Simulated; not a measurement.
# NaGeCl3 (built on the sites of a database entry of CsGeBr3): following an unstable mode, part 3 of 3

Which phase does NaGeCl3 (built on the sites of a database entry of CsGeBr3) fall into along its unstable mode, and how much energy does it gain?

DFT PBEsol, scalar-relativistic, plane waves, PAW.

So far. Step 5 (Energy along the mode, all amplitudes (two of the runs …): The lowest of the steps tried is the last one, at 0.6 Å, 23.2 meV/atom below the parent; the bottom of the well need not coincide with a step. Step 7 (The new phase in its own primitive cell): The largest force component left is 0.22 meV/Å and the pressure is 0.001 GPa, within the tolerances set. The cell now holds 30.43 Å³/atom. The relaxed cell has a, b, c = 5.155, 6.788, 8.696 Å (conventional setting).

The structure was built from a prototype and need not be the compound's stable phase.

**8. Modes of the new phase, k-mesh 6×4×4**

A relaxed structure may still be a saddle point, so its zone-centre modes are computed. The response to a homogeneous field gives the Born charges and the dielectric tensor, and its change with displacement the Raman tensors.

Contents of input.yaml:

```yaml
crystal:
  lattice:
    - [5.1546061466, 0.0, 0.0]
    - [0.0, 3.3942091036, 4.3481330826]
    - [0.0, -3.3942091036, 4.3481330826]
  atoms:
    - { symbol: Na, position: [0.0, 0.1686441165, 0.1686441165] }
    - { symbol: Ge, position: [0.5, 0.5049956012, 0.5049956012] }
    - { symbol: Cl, position: [0.5, 0.4295029291, 0.9440596863] }
    - { symbol: Cl, position: [0.5, 0.9440596863, 0.4295029291] }
    - { symbol: Cl, position: [0.0, 0.4831150452, 0.4831150452] }
kpoints:
  mp_grid: { grid: [6, 4, 4] }
hamiltonian:
  xc: pbesol
scf:
  occupations: { method: fixed }
output:
  eigenvalues: true
phonons:
  method: dfpt
  dielectric: true
  rigid_motions: translations
  raman: true
```

Started as:

```console
> dft run input.yaml --threads 8 --pin off --max-ram 14336MiB --backend cpu --events-out ev --progress --plain --runs-dir out
```

Numbers of over 12 decimals in the logs are rounded to 6 here.

The program printed:

```text
[...]
Crystal: 5 atoms, lattice volume = 152.148 Å³
Basis set: ecut = 420 eV, 2997 PW (Γ), exchange–correlation on 72×80×80 points (8 copies of the dense FFT grid, shifted against one another)
Bands: 27, of which v1, the nominal top of the filled ones, is band 22 counted from 1 (21 counted from 0)
Symmetry: 4 space group operations
k-points: 52 of 96 (irreducible under 1 space group operation, time reversal used)
[...]
SCF iter   1: F=—  HF=-8917.444808 eV  |F-HF|=—  |Δ(HF+E_count)|=         —  Δρ=2.96e-3  dr2=2.01e-2  ethr=1.77e-3  ⟨swp⟩=5.2  Hψ=5459  notcnv=0  defer=143
[...]
SCF iter  10: F=-8917.437313 eV  HF=-8917.437313 eV  |F-HF|=1.13e-10  |Δ(HF+E_count)|=  8.15e-10  Δρ=1.46e-7  dr2=4.12e-11  ethr=1.00e-12  ⟨swp⟩=13.1  Hψ=8897  notcnv=0
SCF 1 converged in 10 iterations: F = -8917.437313 eV  dr2 = 4.12e-11
[...]
NSCF: frozen V_eff on 2 k-points
DFPT response loops at Γ: preconditioner auto → none (the input reference at scf.mixing.eps_inf says where Resta's filter doesn't serve); β = 0.50; Broyden in place of MSR1
── the response to a field inside a basis, on 10×8×8 k-points: an SCF that follows is theirs, and a resumed run solves both again ──
Bands: 23, of which v1, the nominal top of the filled ones, is band 22 counted from 1 (21 counted from 0)
k-points: 100
[...]
Eigensolver: Dense (100 Hₖ)
SCF iter   1: F=—  HF=-8917.432901 eV  |F-HF|=—  |Δ(HF+E_count)|=         —  Δρ=1.87e-4  dr2=3.55e-5  ethr=1.00e-1
[...]
SCF iter   7: F=-8917.432898 eV  HF=-8917.432898 eV  |F-HF|=3.46e-11  |Δ(HF+E_count)|=  4.11e-10  Δρ=1.04e-7  dr2=4.21e-11  ethr=1.00e-12
SCF 1 converged in 7 iterations: F = -8917.432898 eV  dr2 = 4.21e-11
[...]
WARN: field response: the Raman tensors and χ⁽²⁾ stand inside a basis, whose 10×8×8 points do not settle the susceptibility there: take them as unconverged, whatever they are read to err by, and compare with a denser kpoints.mp_grid
WARN: field response: inside a basis, on 10×8×8 points, no mesh in reach settles it: take ε∞, Z* and everything formed from them with what they may err, as stated (eps_inf_uncertainty, zstar_uncertainty_e), and compare with field_mesh: kpoints on a denser kpoints.mp_grid
WARN: field response: ε∞ stands inside a basis, on 10×8×8 points; the force constants stand on the 6×4×4 k-mesh, whose period is 9.42 times the interband length at k = (-0.5000, -0.5000, -0.5000), direct gap 1.439 eV, under 14: take them and everything formed from them as unconverged, and compare with a denser kpoints.mp_grid
SCF converged after 10 iterations
Free energy (F): -8917.437313 eV
[...]
Internal energy: -8917.437313 eV  (E = F + TS)
E sigma→0 (E₀):  -8917.437313 eV
Fermi energy:    2.564112 eV
[...]
--- Band table (eV; the first three rows and the last of 52) ---
  k-point 0: bands = [... 18 lower, -0.5444, -0.3860, -0.3852, 0.1922, 5.1528, 6.8052, 7.5752, 7.5793, ... 1 higher]
  k-point 1: bands = [... 18 lower, -0.4796, -0.4789, -0.1819, 0.0055, 5.6117, 6.4371, 7.2006, 7.7907, ... 1 higher]
  k-point 2: bands = [... 18 lower, -0.5711, -0.4665, -0.4076, 0.5219, 5.3555, 6.5940, 6.9349, 7.6191, ... 1 higher]
  k-point 51: bands = [... 18 lower, -0.1482, 0.0561, 0.3184, 2.5641, 4.0034, 4.1965, 4.5502, 6.4725, ... 1 higher]
--- Phonons (Γ-DFPT): 12 representative perturbations + reference, on 52 of 96 k-points (Σ response iterations 43) ---
  k mesh reduced under 1 symmetry operation, with k and −k counted as one. Each operation leaves every solved perturbation unchanged. A smaller set is not considered because the run solves the response to a homogeneous field
  ASR residual: 2.169e-4 → 0.000e0 eV/Å²; symmetrization residual: 8.690e-6 eV/Å²
  ASR residual per site (eV/Å²): 2.17e-4 4.32e-5 4.43e-5 4.43e-5 4.08e-5
[...]
ε∞ (high-frequency dielectric tensor):
        5.455132     0.000000     0.000000
        0.000000     3.413833     0.000000
        0.000000     0.000000     3.511872
  softest optical mode at Γ: -58.55 cm⁻¹; the repairs (sum rule, projections) moved no ω² at Γ by more than (2.03 cm⁻¹)²
  Born effective charges Z* (e; rows j = field, columns β = displacement):
    site 0:
         1.32741   -0.00000   -0.00000
        -0.00000    1.27222    0.00000
        -0.00000    0.00000    1.04779
    site 1:
         4.87161    0.00000   -0.00000
         0.00000    2.72289    0.00000
         0.00000    0.00000    2.48727
    site 2:
        -0.58050   -0.00000    0.00000
        -0.00000   -1.74244    1.25060
         0.00000    1.09970   -1.46565
    site 3:
        -0.58050   -0.00000   -0.00000
        -0.00000   -1.74244   -1.25060
        -0.00000   -1.09970   -1.46565
    site 4:
        -5.03803   -0.00000   -0.00000
        -0.00000   -0.51022   -0.00000
        -0.00000   -0.00000   -0.60376
  Z* charge neutrality: 3.311e-3 e pre-enforcement
  solved inside a basis spanned on kpoints, on 10×8×8 k-points transformed towards the longest dipole, which do not settle them: ε∞ is read to err by 3.3e-2, Z* by 8.7e-2 e (field_mesh: kpoints solves on kpoints); Z* is corrected for what the basis lacks
  Raman tensors (in the event stream and the table raman_tensors.tsv): an entry may err by 1.7e0 Å², one of the second-order susceptibility by 1.1e0 pm/V (basis, points and sum rule); their sum over the sites missed zero by 4.977e-4 Å² ahead of its enforcement
  optical modes at Γ without the LO–TO term, one row a degenerate level:
      ω (cm⁻¹)  modes    IR ((D/Å)²/amu)  static Raman (Å⁴/amu)  depolarisation
        -58.55      1            23.1262                23.9276           0.750
        -38.56      1             1.2386                23.8063           0.750
         35.53      1             1.1041                22.6578           0.750
         57.37      1             0.7717                 1.6358           0.750
         74.71      1             0.0000                 0.0861           0.750
         76.89      1             0.5897                27.8011           0.750
         82.72      1             0.2175                17.3865           0.055
        114.78      1             2.3659                 0.5954           0.750
        136.80      1             0.0037                59.5004           0.746
        161.33      1             1.6041                 9.8454           0.556
        221.02      1             7.2039               539.5939           0.750
        264.95      1             5.8488               761.8664           0.324
  optical modes at Γ + LO–TO along q̂ = [1.0000, 0.0000, 0.0000]:
      ω (cm⁻¹)  modes    IR ((D/Å)²/amu)  static Raman (Å⁴/amu)  depolarisation
        -38.56      1             1.2386                23.8063           0.750
         35.53      1             1.1041                22.6578           0.750
         55.05      1             0.0127                 4.9035           0.750
         74.71      1             0.0000                 0.0861           0.750
         76.89      1             0.5897                27.8011           0.750
         82.72      1             0.2175                17.3865           0.055
        106.39      1             0.1880                 3.4751           0.750
        136.80      1             0.0037                59.5004           0.746
        161.33      1             1.6041                 9.8454           0.556
        221.02      1             7.2039               539.5939           0.750
        257.25      1            26.0631                 2.6458           0.750
        264.95      1             5.8488               761.8664           0.324
  optical modes at Γ + LO–TO along q̂ = [0.0000, 1.0000, 0.0000]:
      ω (cm⁻¹)  modes    IR ((D/Å)²/amu)  static Raman (Å⁴/amu)  depolarisation
        -58.55      1            23.1262                23.9276           0.750
        -20.13      1             0.0402                21.7507           0.750
         57.37      1             0.7717                 1.6358           0.750
         61.33      1             0.1681                62.2065           0.750
         74.71      1             0.0000                 0.0861           0.750
         82.72      1             0.2175                17.3865           0.055
         96.47      1             0.7106                10.9223           0.750
        114.78      1             2.3659                 0.5954           0.750
        136.80      1             0.0037                59.5004           0.746
        161.33      1             1.6041                 9.8454           0.556
        264.95      1             5.8488               761.8664           0.324
        288.96      1             9.2173               305.7899           0.750
  optical modes at Γ + LO–TO along q̂ = [0.0000, 0.0000, 1.0000]:
      ω (cm⁻¹)  modes    IR ((D/Å)²/amu)  static Raman (Å⁴/amu)  depolarisation
        -58.55      1            23.1262                23.9276           0.750
        -38.56      1             1.2386                23.8063           0.750
         35.53      1             1.1041                22.6578           0.750
         57.37      1             0.7717                 1.6358           0.750
         74.71      1             0.0000                 0.0861           0.750
         76.89      1             0.5897                27.8011           0.750
         85.72      1             0.0734                12.3508           0.215
        114.78      1             2.3659                 0.5954           0.750
        136.83      1             0.0007                57.9020           0.748
        173.70      1             0.6440                40.9204           0.040
        221.02      1             7.2039               539.5939           0.750
        310.11      1             6.9560               635.9977           0.481
```

Wall time 9.6 min (8 threads of Arm Neoverse N1, shared host); peak memory 3.4 GiB.

This step gave:

```yaml
sum_rule_residual_before_enforcement: 2.17e-4 eV/Å²
miss_of_the_charge_sum_rule: 0.003311 e
estimated_error_of_the_dielectric_tensor: 0.03294
estimated_error_of_the_born_charges: 0.08660 e
point_group: mm2
highest_optical_mode_at_the_zone_centre_no_lo_to_term: 264.9 cm⁻¹
lowest_optical_zone_centre_mode: -58.55 cm⁻¹
mean_high_frequency_dielectric_constant: 4.127
largest_born_charge_third_of_the_trace: 3.361 e
top_of_the_zone_centre_spectrum_with_the_field: 310.1 cm⁻¹
```

Without the LO-TO term. Patterns of degenerate modes are one choice out of their space. The modes at Γ (shares of kinetic energy by element, %) (negative means imaginary):

| mode | frequency (cm⁻¹) | symmetry | Na % | Ge % | Cl % |
| --- | --- | --- | --- | --- | --- |
| 1 | -58.5 | B1 | 1 | 19 | 80 |
| 2 | -38.6 | B2 | 34 | 1 | 65 |
| 3 | 0.0 | acoustic | 11 | 36 | 53 |
| 4 | 0.0 | acoustic | 11 | 36 | 53 |
| 5 | 0.0 | acoustic | 11 | 36 | 53 |
| 6 | 35.5 | B2 | 31 | 5 | 64 |
| 7 | 57.4 | B1 | 87 | 9 | 3 |
| 8 | 74.7 | A2 | 0 | 0 | 100 |
| 9 | 76.9 | B2 | 22 | 16 | 61 |
| 10 | 82.7 | A1 | 29 | 9 | 62 |
| 11 | 114.8 | B1 | 1 | 36 | 64 |
| 12 | 136.8 | A1 | 7 | 23 | 70 |
| 13 | 161.3 | A1 | 52 | 2 | 45 |
| 14 | 221.0 | B2 | 1 | 41 | 57 |
| 15 | 264.9 | A1 | 0 | 30 | 70 |

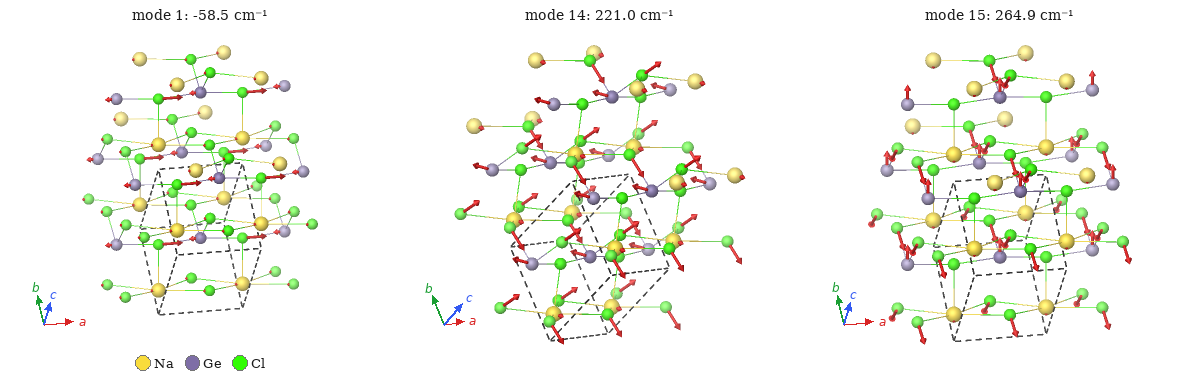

Displacement patterns of modes 1, 14 and 15 at Γ; arrows are exaggerated. 1×2×2 cells are drawn. Some periodic images of atoms are drawn too.

High-frequency dielectric tensor, which the program warns is not settled by the k meshes in reach. Tensor:

|  | x | y | z |
| --- | --- | --- | --- |
| x | 5.455 | 0 | 0 |
| y | 0 | 3.414 | 0 |
| z | 0 | 0 | 3.512 |

Optical modes at the zone centre, without and with the macroscopic field of the longitudinal modes; each column is sorted by frequency, so a row need not hold one and the same mode. Modes with and without the field, by row:

| rank among optical modes | no field (cm⁻¹) | q along (1, 0, 0) (cm⁻¹) | q along (0, 1, 0) (cm⁻¹) | q along (0, 0, 1) (cm⁻¹) |
| --- | --- | --- | --- | --- |
| 1 | -58.5 | -38.6 | -58.5 | -58.5 |
| 2 | -38.6 | 35.5 | -20.1 | -38.6 |
| 3 | 35.5 | 55 | 57.4 | 35.5 |
| 4 | 57.4 | 74.7 | 61.3 | 57.4 |
| 5 | 74.7 | 76.9 | 74.7 | 74.7 |
| 6 | 76.9 | 82.7 | 82.7 | 76.9 |
| 7 | 82.7 | 106.4 | 96.5 | 85.7 |
| 8 | 114.8 | 136.8 | 114.8 | 114.8 |
| 9 | 136.8 | 161.3 | 136.8 | 136.8 |
| 10 | 161.3 | 221 | 161.3 | 173.7 |
| 11 | 221 | 257.2 | 264.9 | 221 |
| 12 | 264.9 | 264.9 | 289 | 310.1 |

Born charge (rows field, columns displacement) (e), principal values of the symmetric part by kind of site:

| atom | atoms with these values | low | middle | high | mean |
| --- | --- | --- | --- | --- | --- |
| Na1 | 1 | 1.05 | 1.27 | 1.33 | 1.22 |
| Ge2 | 1 | 2.49 | 2.72 | 4.87 | 3.36 |
| Cl3 | 2 | -2.79 | -0.58 | -0.42 | -1.26 |
| Cl5 | 1 | -5.04 | -0.60 | -0.51 | -2.05 |

In full for Cl3:

```
-0.58  0.00  0.00
 0.00 -1.74  1.25
 0.00  1.10 -1.47
```

Transverse modes; imaginary modes are left out. Lines of the infrared spectrum (strongest = 100):

| position (cm⁻¹) | label | relative intensity |
| --- | --- | --- |
| 36 | B2 | 15 |
| 57 | B1 | 11 |
| 75 | A2 | 0.0 |
| 77 | B2 | 8.2 |
| 83 | A1 | 3.0 |
| 115 | B1 | 33 |
| 137 | A1 | 0.1 |
| 161 | A1 | 22 |
| 221 | B2 | 100 |
| 265 | A1 | 81 |

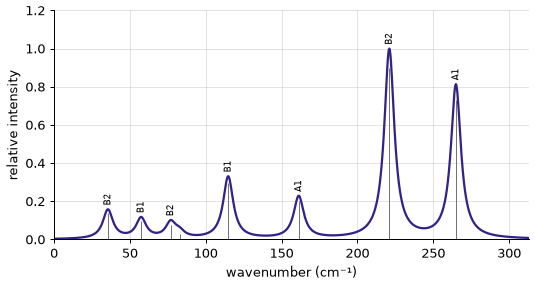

The infrared spectrum, broadened with Lorentzians of width 8 cm⁻¹; bars mark the lines.

Activity x (w_L - w)^4 (n + 1)/w, 532 nm, 300 K; imaginary modes are left out; the log calls the Raman tensors unconverged in the k mesh, so the heights are rough; the tensors are static ones, while 532 nm light lies above the computed direct gap, where resonance would change the heights; modes without the macroscopic field alone. Lines of the Raman spectrum (strongest = 100):

| position (cm⁻¹) | label | relative intensity |
| --- | --- | --- |
| 36 | B2 | 100 |
| 57 | B1 | 2.9 |
| 75 | A2 | 0.1 |
| 77 | B2 | 28 |
| 83 | A1 | 16 |
| 115 | B1 | 0.3 |
| 137 | A1 | 22 |
| 161 | A1 | 2.7 |
| 221 | B2 | 88 |
| 265 | A1 | 93 |

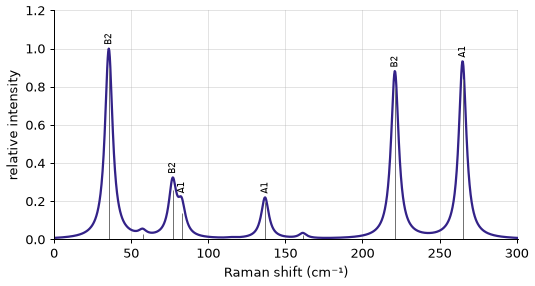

The Raman spectrum, broadened with Lorentzians of width 6 cm⁻¹; bars mark the lines.

Before it was imposed, the acoustic sum rule was missed by 2.2e-4 eV/Å² and the charge sum rule by 0.0033 e. Small misses are needed for a sound result but don't prove that mesh and cutoff are converged. The lowest optical mode is imaginary, 58.5i cm⁻¹, so the energy falls along it.

The log warns of the k mesh: “the force constants stand on the 6×4×4 k-mesh, whose period is 9.42 times the interband length at k = (-0.5000, -0.5000, -0.5000), direct gap 1.439 eV, under 14: take them and everything formed from them as unconverged”.

**9. Summary of results**

* unstable mode of the parent: q = (0, 0, 0), 91i cm⁻¹
* depth at the lowest point sampled: 23.2 meV/atom
* largest atomic shift at that point: 0.6 Å
* space group reached (within 0.01 Å): Amm2
* energy gained over the parent (first relaxation, on the mesh of the frozen mode): 60.5 meV/atom
* volume per atom, phase reached: 30.4 Å³
* gap on the k-mesh, phase reached: 1.44 eV
* lowest optical zone-centre mode, phase reached: -58.5 cm⁻¹
* highest optical mode at the zone centre (no LO-TO term), phase reached: 265 cm⁻¹

**Reading.** Along this mode the structure falls into Amm2, 60.5 meV/atom below the parent. At the parent's cell the well is 23.16 meV/atom deep on the steps tried, with its lowest point at a shift of 0.6 Å. That is the last step tried, so the steps alone don't bracket the bottom of the well. Relaxing atoms and cell changes the gain by +37.33 meV/atom against the lowest step (energies at zero smearing). Most of the total comes from this relaxation. The new phase still has an imaginary mode at the zone centre of its cell, so it is a saddle point on the way to a lower structure. Of the 6 patterns followed to their end from this parent, this one ends 27.8 meV/atom above the lowest, Imma. Each path keeps the symmetry of its pattern, so a lower phase may lie along a pattern not tried. With the field response the log warns that the k mesh is coarse for the force constants too, so the frequencies may not be converged. In at least one run the field response is not settled by the k meshes in reach, so its dielectric tensor, Born charges and longitudinal modes are rough. The program warns that the Raman tensors are not converged in the k mesh, so the intensities are rough. The starting cell was built on a prototype and not taken from a measurement, so the phase need not exist.

[Logs are printed without paths, hosts, clocks, repeated set-up lines and the standing remarks that a program may print on its own settings, such as how far it seeks lower states.]

[Hosts, paths, dates, database ids (printed as entryN), source tags and the programs' standing remarks are cut or masked in the printed files.]
